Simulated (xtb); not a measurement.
# GFN1-xTB run of [C2HBCl2]+ (SMILES [CH+]=[C]B(Cl)Cl)

Aim: the energy change on altering one bond length of [C2HBCl2]+ at GFN1-xTB, from 2 runs. 

Program for the calculation: xtb 6.7.1.

**1. The system as given**

The species is [C2HBCl2]+ (6 atoms), meant as a doublet with charge +1. SMILES: `[CH+]=[C]B(Cl)Cl`. The coordinates come from a GFN2-xTB relaxation.

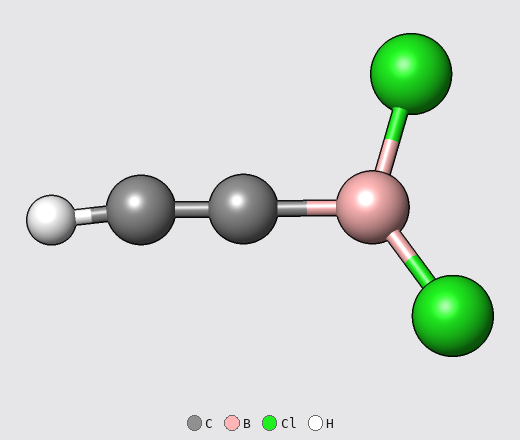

Viewed from a chosen angle; carbon grey, boron pink, chlorine green, hydrogen white.

**2. Energy and gradient at GFN1-xTB**

The input, detailed.inp:

```
$chrg 1
$spin 1
$end
```

The input, mol.coord:

```
$coord
      0.438284180084      0.852776708260      2.918058389863  c
      0.103424710801      0.174591796654      0.763959580402  c
     -0.316623612181     -0.665845000012     -1.959967244678  b
     -1.103146522512     -3.601024308564     -2.831886878580  cl
      0.191145797506      2.001484527636     -3.762255741517  cl
      0.686915446301      1.238016276026      4.872110791771  h
$end
```

Started as:

```
$ xtb --input detailed.inp --gfn 1 --grad --parallel 1 -- mol.coord > xtb.out 2> xtb.err
```

Output:

```text
* xtb version 6.7.1
[...]
          :  # basis functions                  34          :
[...]
          :  # electrons                        25          :
[...]
          :  Hamiltonian                  GFN1-xTB          :
[...]
          :  net charge                          1          :
          :  unpaired electrons                  1          :
[...]
   *** convergence criteria satisfied after 13 iterations ***
[...]
         ::                     SUMMARY                     ::
         :::::::::::::::::::::::::::::::::::::::::::::::::::::
         :: total energy             -14.122301992282 Eh    ::
         :: gradient norm              0.025012079153 Eh/a0 ::
         :: HOMO-LUMO gap              4.207393581551 eV    ::
         ::.................................................::
         :: SCC energy               -14.303075016940 Eh    ::
         :: -> electrostatic           0.116645064122 Eh    ::
         :: repulsion energy           0.183163992180 Eh    ::
         :: dispersion energy         -0.002390967522 Eh    ::
         :: halogen bond corr.         0.000000000000 Eh    ::
         :: add. restraining           0.000000000000 Eh    ::
         :: total charge               1.000000000000 e     ::
         :::::::::::::::::::::::::::::::::::::::::::::::::::::
[...]
        13        1.0013           -0.6553782             -17.8337 (HOMO)
        14                         -0.5007593             -13.6264 (LUMO)
[...]
     #   Z sym  total        # sym  WBO       # sym  WBO       # sym  WBO
 ---------------------------------------------------------------------------
     1   6 c    3.934 --     2 c    2.748     6 h    0.950     4 cl   0.108
     2   6 c    3.912 --     1 c    2.748     3 b    0.942     5 cl   0.157
     3   5 b    3.399 --     4 cl   1.303     5 cl   1.102     2 c    0.942
     4  17 cl   1.707 --     3 b    1.303     5 cl   0.231     1 c    0.108
     5  17 cl   1.580 --     3 b    1.102     4 cl   0.231     2 c    0.157
     6   1 h    0.975 --     1 c    0.950
 ---------------------------------------------------------------------------
[...]
          | TOTAL ENERGY              -14.122301992282 Eh   |
          | GRADIENT NORM               0.025012079153 Eh/α |
          | HOMO-LUMO GAP               4.207393581551 eV   |
           -------------------------------------------------
[...]
```

Standard error:

```text
normal termination of xtb
```

It took 0.043 s on 1 thread of Intel Xeon Platinum 8259CL at 2.50GHz (Skylake/Cascade Lake), shared host.

**3. The distorted shape at the same level**

The input, input.inp:

```
$chrg 1
$spin 1
$end
```

The input, coord:

```
$coord
      0.362131996714      0.452744364390      3.188357255825  c
      0.027272527431     -0.225440547216      1.034258446364  c
     -0.392775795551     -1.065877343882     -1.689668378716  b
     -1.179298705882     -4.001056652434     -2.561588012618  cl
      0.191145797506      2.001484527636     -3.762255741517  cl
      0.610763262931      0.837983932156      5.142409657733  h
$end
```

Started as:

```
$ xtb --gfn1 --grad --input input.inp -- coord | tee out.txt
```

Output:

```text
* xtb version 6.7.1
[...]
[WARNING] Please study the warnings concerning your input carefully
-1- prog_main_parseArguments: The use of '--gfn1' is discouraged, please use '--gfn 1' next time
########################################################################
[...]
          :  # basis functions                  34          :
[...]
          :  # electrons                        25          :
[...]
          :  Hamiltonian                  GFN1-xTB          :
[...]
          :  net charge                          1          :
          :  unpaired electrons                  1          :
[...]
   *** convergence criteria satisfied after 15 iterations ***
[...]
         ::                     SUMMARY                     ::
         :::::::::::::::::::::::::::::::::::::::::::::::::::::
         :: total energy             -14.108291390839 Eh    ::
         :: gradient norm              0.068078756872 Eh/a0 ::
         :: HOMO-LUMO gap              4.083549142003 eV    ::
         ::.................................................::
         :: SCC energy               -14.275739093840 Eh    ::
         :: -> electrostatic           0.113369456550 Eh    ::
         :: repulsion energy           0.169812079668 Eh    ::
         :: dispersion energy         -0.002364376666 Eh    ::
         :: halogen bond corr.         0.000000000000 Eh    ::
         :: add. restraining           0.000000000000 Eh    ::
         :: total charge               1.000000000000 e     ::
         :::::::::::::::::::::::::::::::::::::::::::::::::::::
[...]
        13        1.0100           -0.6584538             -17.9174 (HOMO)
        14                         -0.5083861             -13.8339 (LUMO)
[...]
     #   Z sym  total        # sym  WBO       # sym  WBO       # sym  WBO
 ---------------------------------------------------------------------------
     1   6 c    3.933 --     2 c    2.733     6 h    0.954
     2   6 c    3.938 --     1 c    2.733     3 b    1.012     5 cl   0.150
     3   5 b    3.340 --     4 cl   1.389     2 c    1.012     5 cl   0.871
     4  17 cl   1.746 --     3 b    1.389     5 cl   0.215
     5  17 cl   1.331 --     3 b    0.871     4 cl   0.215     2 c    0.150
     6   1 h    0.976 --     1 c    0.954
 ---------------------------------------------------------------------------
[...]
          | TOTAL ENERGY              -14.108291390839 Eh   |
          | GRADIENT NORM               0.068078756872 Eh/α |
          | HOMO-LUMO GAP               4.083549142003 eV   |
           -------------------------------------------------
[...]
```

Standard error:

```text
normal termination of xtb
```

It took 0.046 s on 1 thread of Intel Xeon Platinum 8259CL at 2.50GHz (Skylake/Cascade Lake), shared host.

**4. Outcome**

Level: GFN1-xTB.

| quantity | value |
| --- | --- |
| first shape: total energy | -14.12230 Eh |
| first shape: HOMO energy (partly filled) | -17.83 eV |
| first shape: LUMO energy | -13.63 eV |
| first shape: dispersion energy | -6.28 kJ/mol |
| first shape: largest force on an atom | 0.953 eV/Å |
| distorted shape: total energy | -14.10829 Eh |
| distorted shape: HOMO energy (partly filled) | -17.92 eV |
| distorted shape: LUMO energy | -13.83 eV |
| distorted shape: dispersion energy | -6.21 kJ/mol |
| distorted shape: largest force on an atom | 2.585 eV/Å |
| energy change with the B3–Cl5 bond stretched from 1.725 to 1.983 Å | 0.381 eV |

With the B3–Cl5 bond stretched from 1.725 to 1.983 Å the energy rises by 0.38 eV (36.8 kJ/mol). The first shape isn't relaxed at this level, so the change isn't measured from a minimum. The largest force (first shape) is 0.95 eV/Å: the shape isn't a stationary point for this species at this level. Mulliken charges (first shape) run from -0.04 on C2 to +0.36 on B3.
